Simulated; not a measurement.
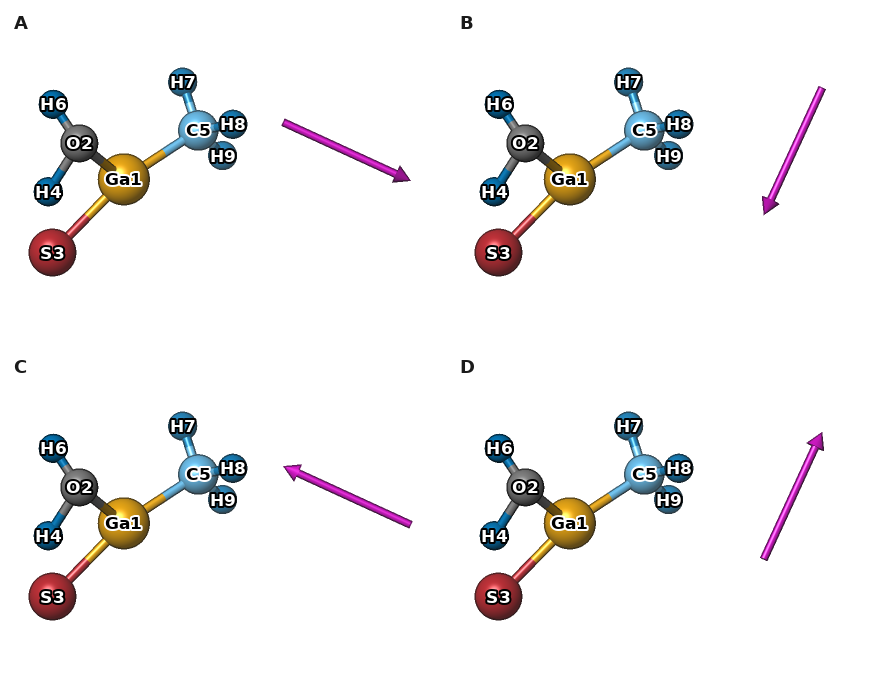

The same molecule four times, each with an arrow. Geometry: start. Level of theory: RKS PBE0-D4/def2-SVP.

### Which arrow points along the dipole moment, from the negative to the positive end?

D. The dipole moment is 4.36 D; it points from the side of S3 to the side of H7 (the outermost atoms at the two ends).

Time and hardware: the PBE0-D4/def2-SVP run behind this (9 atoms in its input) took 2.9 min on 4 threads of AMD EPYC. The host was shared with other jobs. The program was a development build.
